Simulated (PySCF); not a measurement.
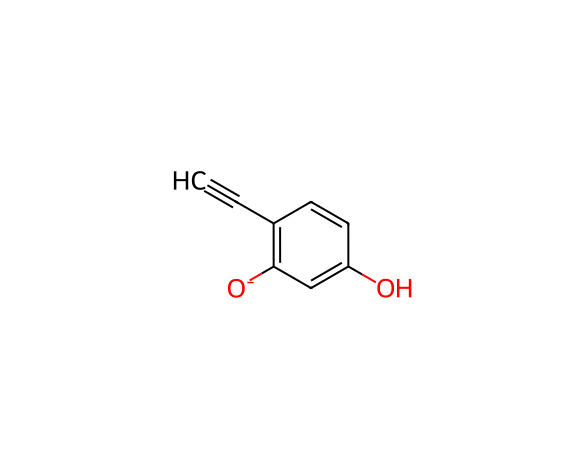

Charge −1, singlet. The geometry was computed by an optimisation with GFN2-xTB. No frequency run is at hand to confirm it as a minimum. Method: CAM-B3LYP/def2-SVPD, gas phase (PySCF 2.14.0).

Predict the main results.

The species is C₈H₅O₂⁻ (`C#Cc1ccc(O)cc1[O-]`).
- HOMO energy (Kohn–Sham orbital): −2.11 eV
- mean static polarisability: 116.4 bohr³

The TDDFT CAM-B3LYP/def2-SVPD run behind this (15 atoms in its input) took 62 s of wall time on one thread of Arm Neoverse V2, with a peak memory of 1.1 GiB. The host was shared, so the time is rough.
